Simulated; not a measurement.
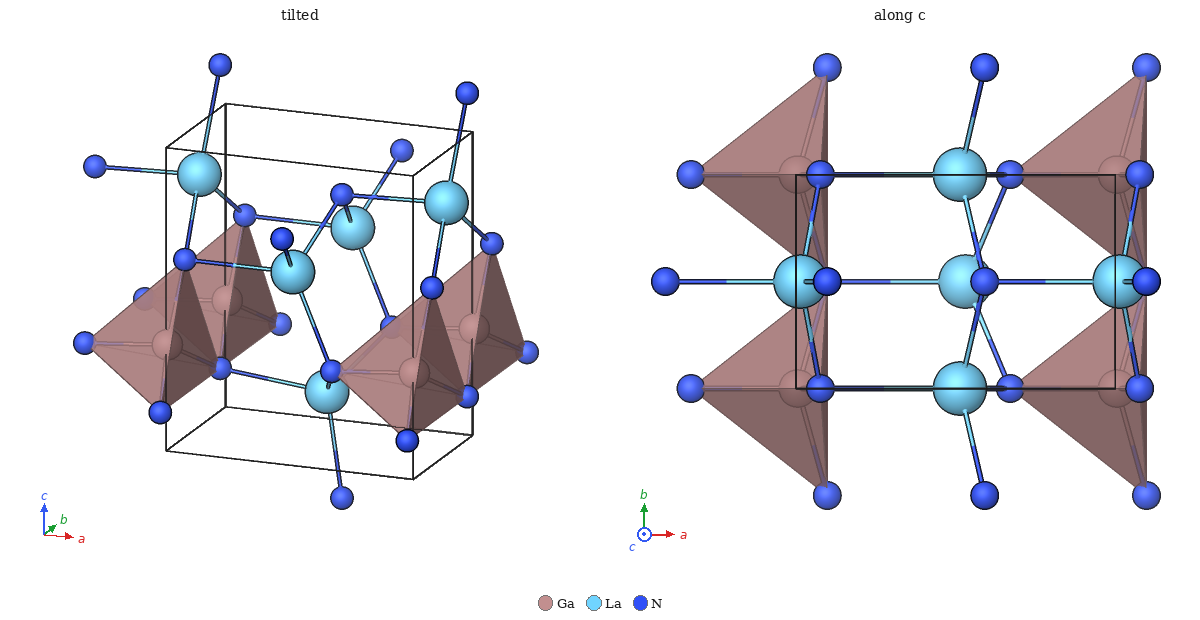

The figure gives a polyhedral picture of the atoms, viewed slightly off an axis and along the c axis. Thin lines show the conventional unit cell, with boundary atoms drawn in all their periodic places. A few atoms beyond the faces are included.

La₃GaN₄, space group Pm (No. 6), a = 5.743 Å, b = 3.849 Å, c = 6.880 Å, α = 90.00°, β = 91.00°, γ = 90.00°. The model was built from a structure type filled with these elements by a generator (whether the compound takes this form wasn't checked). Earlier steps of the study may have refined or changed the cell and positions. The program was used for an electronic-structure calculation on it.

This one geometry was computed with an electronic-structure code (DFT, plane waves, PAW) at five levels of theory: r2SCAN, PBE with spin-orbit coupling, PBE, PBE0 and HSE06. It was relaxed beforehand with r2SCAN.

Which level gives the highest pressure at this volume, and what does that say about its equilibrium volume?

Highest: PBE with spin-orbit coupling (1.2 GPa) and PBE (1.3 GPa), which points to the largest equilibrium volume. Lowest, with the smallest volume: PBE0 (-0.7 GPa) and HSE06 (-0.7 GPa). Levels within 0.5 GPa of each other can't be told apart.

How does the band gap change with the level of theory?

PBE with spin-orbit coupling: a gap of 0.60 eV, indirect; PBE: a gap of 0.61 eV, indirect; r2SCAN: a gap of 0.86 eV, indirect; HSE06: a gap of 1.53 eV, indirect; PBE0: a gap of 2.22 eV, indirect.

Collect the results in a table.

| level | cutoff (eV) | k-mesh of the run's cell | gap (eV) | pressure (GPa) |
| --- | --- | --- | --- | --- |
| r2SCAN | 500 | 4×6×4 | 0.86 | 0.0 |
| PBE with spin-orbit coupling | 420 | 4×6×4 | 0.60 | 1.2 |
| PBE | 420 | 4×6×4 | 0.61 | 1.3 |
| PBE0 | 420 | 4×4×2 | 2.22 | -0.7 |
| HSE06 | 420 | 4×4×2 | 1.53 | -0.7 |

Gaps are taken on the k-mesh, the band path or extra points of each run.

Timing: 5 timed runs behind this (inputs of 8 atoms) needed 6.7 to 51 s of wall time each (median 26 s), on 2 threads of AMD EPYC 7R13 (Zen 3), plus one NVIDIA H100 GPU for 3 of the runs. For example: PBE band structure, 23 s on 2 threads; r2SCAN single point, 26 s on 2 threads; HSE06 single point, 43 s on one NVIDIA H100 GPU, with 2 threads; PBE0 single point, 51 s on one NVIDIA H100 GPU, with 2 threads. This isn't a like-for-like benchmark. The hosts were shared, so the times are rough. The program was a development build.
